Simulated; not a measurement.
# interstitial Si in Si: molecular dynamics

Purpose: to see whether the interstitial stays in its void or moves on. The start is relaxed first. Runs: 190 steps of 3 fs under a Nosé-Hoover thermostat at 900 K; 300 steps of 3 fs under a Nosé-Hoover thermostat at 1260 K. The host cell (diamond) has 16 atoms; the extra atom is the last.

Method: DFT PBE, plane waves, PAW, scalar-relativistic, no spin polarisation.

**1. The structure to begin with**

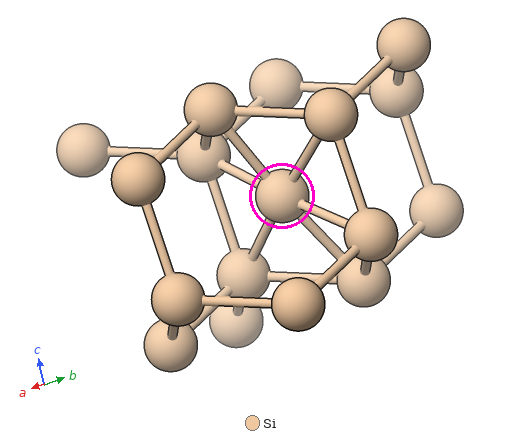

Start, viewed slightly off an axis; silicon light orange. Each atom of the cell is drawn once, at one copy chosen for all pictures, so bonds across the cell's faces may be missing. Ringed: Si17.

Its coordinates follow in the input file.

**2. Relaxing the start**

input.yaml reads:

```yaml
crystal:
  lattice:
    - [0.0, 5.43, 5.43]
    - [5.43, 0.0, 5.43]
    - [5.43, 5.43, 0.0]
  atoms:
    - { symbol: Si, position: [0.0, 0.0, 0.0] }
    - { symbol: Si, position: [0.125, 0.125, 0.125] }
    - { symbol: Si, position: [0.0, 0.0, 0.5] }
    - { symbol: Si, position: [0.125, 0.125, 0.625] }
    - { symbol: Si, position: [0.0, 0.5, 0.0] }
    - { symbol: Si, position: [0.125, 0.625, 0.125] }
    - { symbol: Si, position: [0.0, 0.5, 0.5] }
    - { symbol: Si, position: [0.125, 0.625, 0.625] }
    - { symbol: Si, position: [0.5, 0.0, 0.0] }
    - { symbol: Si, position: [0.625, 0.125, 0.125] }
    - { symbol: Si, position: [0.5, 0.0, 0.5] }
    - { symbol: Si, position: [0.625, 0.125, 0.625] }
    - { symbol: Si, position: [0.5, 0.5, 0.0] }
    - { symbol: Si, position: [0.625, 0.625, 0.125] }
    - { symbol: Si, position: [0.5, 0.5, 0.5] }
    - { symbol: Si, position: [0.625, 0.625, 0.625] }
    - { symbol: Si, position: [0.0718857, 0.7981819, 0.3144013] }
basis:
  ecutwfc: 420.0
kpoints:
  mp_grid: { grid: [2, 2, 2] }
hamiltonian:
  xc: pbe
  pseudopotentials: { kind: paw, paw: { folder: soft_1 } }
scf:
  occupations: { method: fermi_dirac, width: 0.02 }
  lower_state_search: "off"
relax:
  f_tol: 0.08
  max_steps: 25
  adjacent_minimum: "off"
```

The run is started by

```bash
$ dft run input.yaml --threads 1 --pin off --max-ram 3072MiB --backend cpu --events-out ev --progress --plain --runs-dir out
```

Standard output (excerpt; [...] marks lines left out):

```text
Warning: RAYON_NUM_THREADS=1 ignored (pool sized by the plan → 1); use --threads N
[...]
Pseudopotentials: kind: paw
Pseudopotential: Si, paw, valence charge 4, recommended cutoff 420 eV (normal), <dir>
Functional definition: PBE
[...]
Crystal: 17 atoms, lattice volume = 320.206 Å³
Basis set: ecut = 420 eV, 6231 PW (Γ), exchange–correlation on 108×108×108 points (8 copies of the dense FFT grid, shifted against one another)
Bands: 51, of which v1, the nominal top of the filled ones, is band 34 counted from 1 (33 counted from 0)
Symmetry: 1 space group operations
Space group: P1 (ITA 1), of the structure as read, at distance tolerance 6.8e-5 Å
k-points: 8
[...]
SCF iter   1: F=—  HF=-10805.302261 eV  |F-HF|=—  |Δ(HF+E_count)|=         —  Δρ=4.67e-2  dr2=8.29e0  ethr=3.10e-3  ⟨swp⟩=9.0  Hψ=2450  notcnv=0  defer=31
[...]
relax step   1: F+E_penalty+E_count = -10803.23242724 eV  Δ(F+E_penalty+E_count) = +0.000e0 eV  max|allowed force component| = 2.840e0 eV/Å  Δτ_max = 0.0000 Å  (7 SCF iters, dr2 threshold 1.00e-4 eV, accepted)
[...]
relax step   5: F+E_penalty+E_count = -10804.25521267 eV  Δ(F+E_penalty+E_count) = -4.261e-3 eV  max|allowed force component| = 7.419e-2 eV/Å  Δτ_max = 0.0531 Å  (6 SCF iters, accepted)
[...]
relax step   6: F+E_penalty+E_count = -10804.26714601 eV  Δ(F+E_penalty+E_count) = -1.193e-2 eV  max|allowed force component| = 1.378e-1 eV/Å  Δτ_max = 0.1972 Å  (7 SCF iters, accepted)
```

**3. The output, continued: start relaxed**

The log, continued (excerpt; [...] marks lines left out):

```text
SCF iter   1: F=—  HF=-10804.279996 eV  |F-HF|=—  |Δ(HF+E_count)|=         —  Δρ=2.10e-3  dr2=2.34e-2  ethr=1.43e-4  ⟨swp⟩=4.8  Hψ=996  notcnv=0  defer=79
[...]
relax step   7: F+E_penalty+E_count = -10804.27656008 eV  Δ(F+E_penalty+E_count) = -9.414e-3 eV  max|allowed force component| = 7.586e-2 eV/Å  Δτ_max = 0.0407 Å  (5 SCF iters, dr2 threshold 7.49e-6 eV, accepted)
[...]
    - { symbol: Si, position: [0.4947241308752709, 0.49332160623881927, -0.005356150669695581] }
    - { symbol: Si, position: [0.5495572591808036, 0.650755258140608, 0.14987262185518613] }
    - { symbol: Si, position: [0.4947812468972928, 0.49320875499870015, 0.5173689578424436] }
    - { symbol: Si, position: [0.6344536565088609, 0.6187827515477776, 0.6233869385138786] }
    - { symbol: Si, position: [0.13220772259992813, 0.7888741260207563, 0.28944652643705465] }
```

Wall time 59 s (1 thread of Arm Neoverse V1, shared host); peak memory 0.47 GiB.

The steps of the relaxation:

| step | energy from step 1 (eV/cell) | largest force component (eV/Å) |
| --- | --- | --- |
| 1 | 0.0000 | 2.8405 |
| 2 | -0.7511 | 1.1715 |
| 3 | -1.0016 | 0.1334 |
| 4 | -1.0185 | 0.1181 |
| 5 | -1.0228 | 0.0742 |
| 6 | -1.0347 | 0.1378 |
| 7 | -1.0441 | 0.0759 |
| 8 | -1.0441 | 0.0756 |
| 9 | -1.0452 | 0.0942 |
| 10 | -1.0530 | 0.0302 |
| 11 | -1.0530 | 0.0302 |

Step 1 is the start. Steps 8, 11 solve the same geometry again.

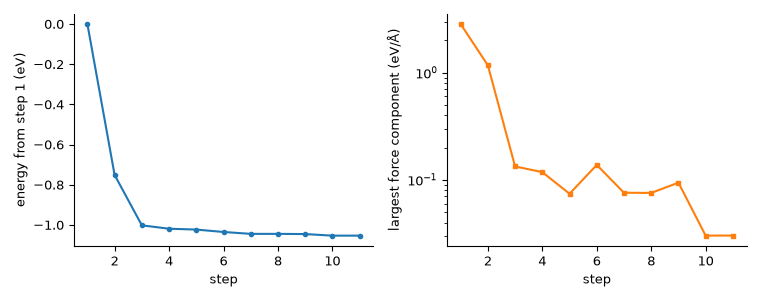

Energy and largest force along the relaxation.

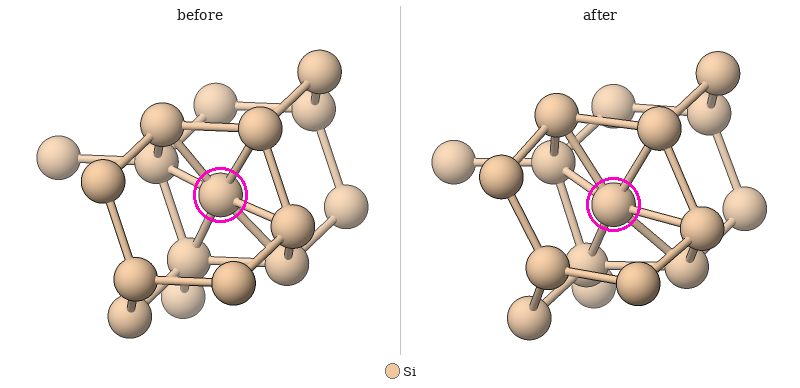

The structure before (left) and after (right), drawn at the same scale. Each atom of the cell is drawn once, at one copy chosen for all pictures, so bonds across the cell's faces may be missing.

Largest move: Si14, 0.47 Å.

**4. Run 1**

190 steps of 3 fs under a Nosé-Hoover thermostat at 900 K, from the relaxed start.

input.yaml reads:

```yaml
crystal:
  lattice:
    - [0.0, 5.43, 5.43]
    - [5.43, 0.0, 5.43]
    - [5.43, 5.43, 0.0]
  atoms:
    - { symbol: Si, position: [0.00774207, 0.00017329, -0.00992434] }
    - { symbol: Si, position: [0.12156324, 0.16321756, 0.10749159] }
    - { symbol: Si, position: [0.00782028, 0.00014017, 0.50188104] }
    - { symbol: Si, position: [0.15465723, 0.11432094, 0.61547168] }
    - { symbol: Si, position: [-0.06897546, 0.52213394, 0.02339141] }
    - { symbol: Si, position: [0.1208214, 0.60588912, 0.10910442] }
    - { symbol: Si, position: [0.00657842, 0.48886974, 0.50223061] }
    - { symbol: Si, position: [0.12086385, 0.60577174, 0.66414422] }
    - { symbol: Si, position: [0.49581275, 0.01813723, -0.00703177] }
    - { symbol: Si, position: [0.63572978, 0.12232608, 0.11999466] }
    - { symbol: Si, position: [0.52772817, -0.00996587, 0.49107303] }
    - { symbol: Si, position: [0.63581996, 0.12222546, 0.62185585] }
    - { symbol: Si, position: [0.49472413, 0.49332161, -0.00535615] }
    - { symbol: Si, position: [0.54955726, 0.65075526, 0.14987262] }
    - { symbol: Si, position: [0.49478125, 0.49320875, 0.51736896] }
    - { symbol: Si, position: [0.63445366, 0.61878275, 0.62338694] }
    - { symbol: Si, position: [0.13220772, 0.78887413, 0.28944653] }
basis:
  ecutwfc: 420.0
kpoints:
  mp_grid: { grid: [2, 2, 2] }
hamiltonian:
  xc: pbe
  pseudopotentials: { kind: paw, paw: { folder: soft_1 } }
scf:
  occupations: { method: fermi_dirac, width: 0.02 }
  lower_state_search: "off"
md:
  timestep: 3.0
  n_steps: 190
  ensemble: nvt_nose_hoover
  temperature: 900.0
  initial_velocities: maxwell_boltzmann
  seed: 905402
  nose_hoover: { tau: 100.0, chain_length: 1 }
```

The run is started by

```bash
$ dft run input.yaml --threads 1 --pin off --max-ram 3072MiB --backend cpu --events-out ev --progress --plain --runs-dir out
```

Standard output (excerpt; [...] marks lines left out):

```text
Warning: md: disabling space-group detection — thermal motion breaks the input geometry's symmetry, so no spatial operation reduces the k-mesh or symmetrises the density; time reversal is kept, so that k and −k are solved as one point where they differ and the mesh holds both, and exact [...]
Warning: RAYON_NUM_THREADS=1 ignored (pool sized by the plan → 1); use --threads N
[...]
[... 3 set-up lines as earlier in the session ...]
[...]
Crystal: 17 atoms, lattice volume = 320.206 Å³
[...]
md step    12: t =    36.00 fs  T =   629.3 K  F+E_penalty+E_count = -10803.67193468 eV  E_kin = 1.301418 eV  conserved = -10802.41732368 eV  (4 SCF iters)
[...]
md step    18: t =    54.00 fs  T =   356.1 K  F+E_penalty+E_count = -10803.03564491 eV  E_kin = 0.736500 eV  conserved = -10802.41014919 eV  (4 SCF iters)
[...]
md step    24: t =    72.00 fs  T =   397.6 K  F+E_penalty+E_count = -10803.04776892 eV  E_kin = 0.822249 eV  conserved = -10802.41224753 eV  (4 SCF iters)
md step    25: t =    75.00 fs  T =   411.0 K  F+E_penalty+E_count = -10803.05830577 eV  E_kin = 0.850061 eV  conserved = -10802.41211993 eV  (4 SCF iters)
```

**5. The output, continued: dynamics from the start**

The log, continued (excerpt; [...] marks lines left out):

```text
md step    26: t =    78.00 fs  T =   424.0 K  F+E_penalty+E_count = -10803.06651713 eV  E_kin = 0.876861 eV  conserved = -10802.41208472 eV  (4 SCF iters)
[...]
md step    39: t =   117.00 fs  T =   365.8 K  F+E_penalty+E_count = -10802.61092001 eV  E_kin = 0.756593 eV  conserved = -10802.40355816 eV  (5 SCF iters)
[...]
  atom   5  Si     0.67735314    -0.95823651    -0.28693312
  atom   6  Si     0.81010853    -0.50815848     0.68751533
  atom   7  Si     0.52714316    -0.62754384    -0.41098307
  atom   8  Si    -0.92356147    -0.29614536     0.59057108
[...]
--- Band table (eV; the first three rows and the last of 8) ---
[...]
--- MD trajectory: 190 steps, t = 0.0 → 570.0 fs ---
  final state: T = 864.7 K   F+E_penalty+E_count = -10801.90687205 eV   E_kin = 1.788434 eV
  conserved energy: peak-to-peak 4.503e-2 eV (2.649e-3 eV/atom) over 570.0 fs
```

It took 16 min on 1 thread of Arm Neoverse V1, shared host; peak memory 0.55 GiB.

**6. Frames and traces**

One step in 8; energies are changes from step 0; msd is the mean square displacement from the start, the centre of mass held:

| time (fs) | T (K) | potential energy change (meV/atom) | conserved energy change (meV/atom) | msd Si (Å²) |
| --- | --- | --- | --- | --- |
| 0.0 | 900 | 0.0 | 0.00 | 0.000 |
| 24.0 | 408 | 61.2 | 0.68 | 0.019 |
| 48.0 | 432 | 63.1 | 0.78 | 0.044 |
| 72.0 | 398 | 72.8 | 0.69 | 0.072 |
| 96.0 | 482 | 72.9 | 0.73 | 0.089 |
| 120.0 | 427 | 92.6 | 1.15 | 0.099 |
| 144.0 | 668 | 89.7 | 1.09 | 0.111 |
| 168.0 | 1005 | 75.1 | 0.90 | 0.133 |
| 192.0 | 912 | 126.5 | 1.57 | 0.180 |
| 216.0 | 1179 | 134.9 | 1.54 | 0.249 |
| 240.0 | 1474 | 140.6 | 1.53 | 0.330 |
| 264.0 | 1492 | 173.1 | 2.06 | 0.421 |
| 288.0 | 1536 | 192.0 | 2.10 | 0.532 |
| 312.0 | 1705 | 174.0 | 1.70 | 0.712 |
| 336.0 | 1098 | 238.3 | 1.91 | 0.934 |
| 360.0 | 1071 | 229.5 | 1.65 | 1.035 |
| 384.0 | 1000 | 226.8 | 1.73 | 1.064 |
| 408.0 | 878 | 228.1 | 1.87 | 1.048 |
| 432.0 | 979 | 204.7 | 1.79 | 0.997 |
| 456.0 | 1010 | 185.7 | 1.85 | 0.957 |
| 480.0 | 1001 | 168.9 | 1.37 | 0.974 |
| 504.0 | 987 | 156.4 | 1.41 | 1.017 |
| 528.0 | 602 | 188.9 | 1.76 | 1.019 |
| 552.0 | 841 | 151.1 | 1.53 | 0.925 |
| 570.0 | 865 | 139.9 | 1.47 | 0.855 |

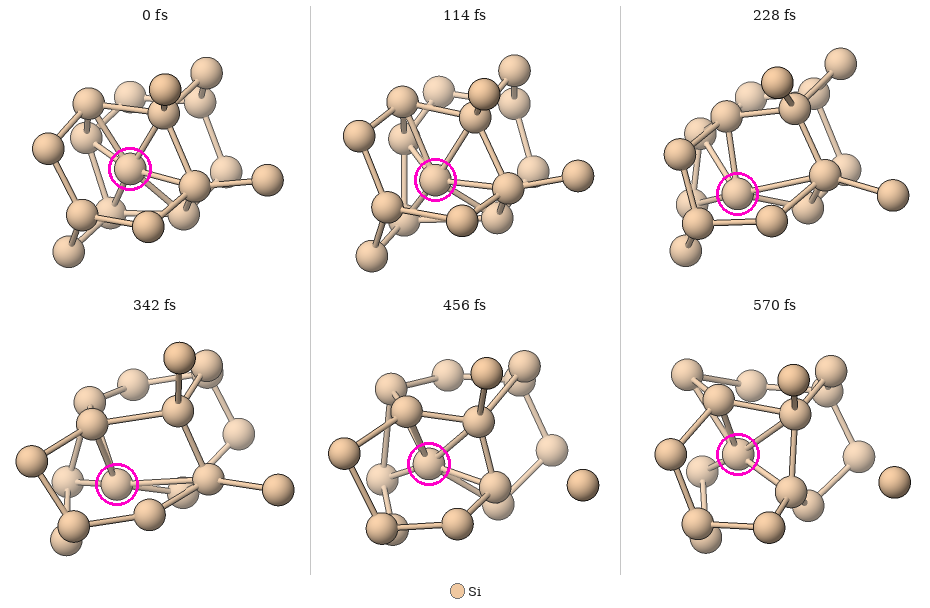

The system at six times, viewed slightly off an axis. Each atom of the cell is drawn once, at one copy chosen for all pictures, so bonds across the cell's faces may be missing. Atoms are followed across the cell's faces. Sticks are the contacts of the first frame, kept unless stretched by 40 %.

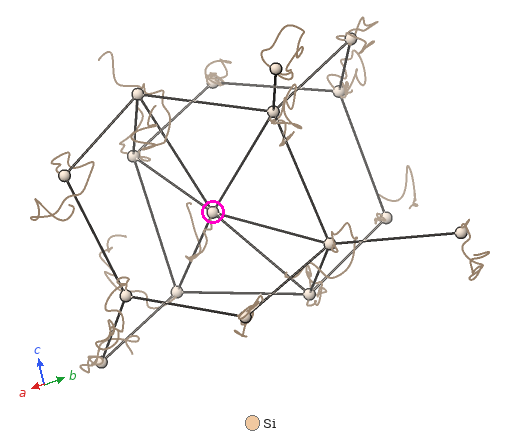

The track of every atom over the whole run, drawn from its starting place (pale balls).

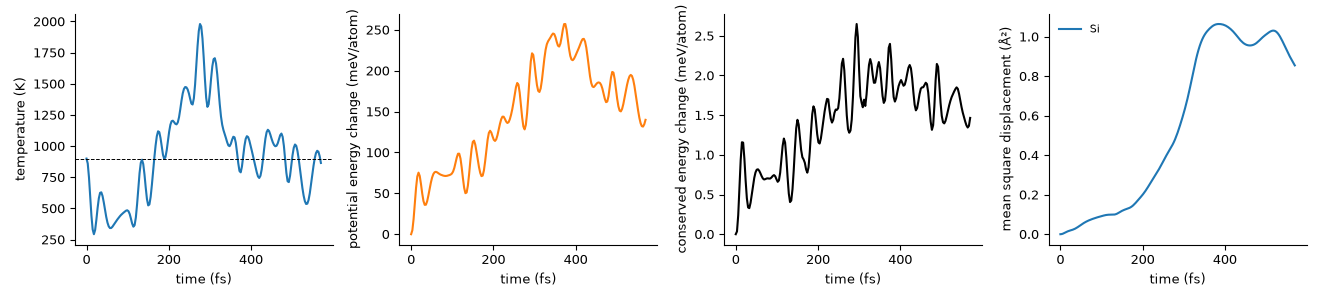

Traces against time; each panel has its own scale. The dashed line is the set temperature.

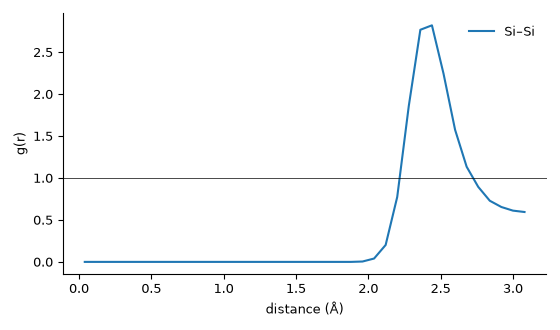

Pair distribution functions over the second half of the run, in bins of 0.08 Å, lightly smoothed, out to 3.1 Å.

First peaks of g(r) (not always the tallest), and, where a minimum follows, the mean number of second-named atoms round a first-named one up to the next minimum:

| pair | peak (Å) | height | minimum (Å) | neighbours |
| --- | --- | --- | --- | --- |
| Si–Si | 2.44 | 2.8 | - | - |

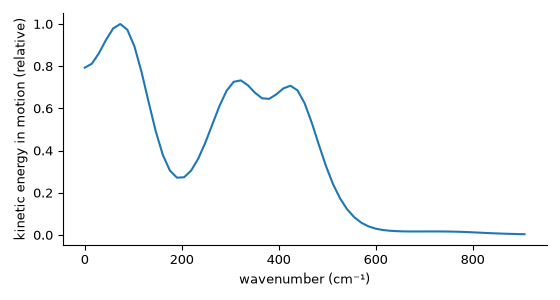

Power spectrum of the mass-weighted velocities; a run of 570 fs resolves no finer than about 120 cm⁻¹.

Maxima of the velocity power spectrum (cm⁻¹, relative height; resolution about 120 cm⁻¹): 70 (100), 320 (73), 420 (71).

[end of part 1 of 2]
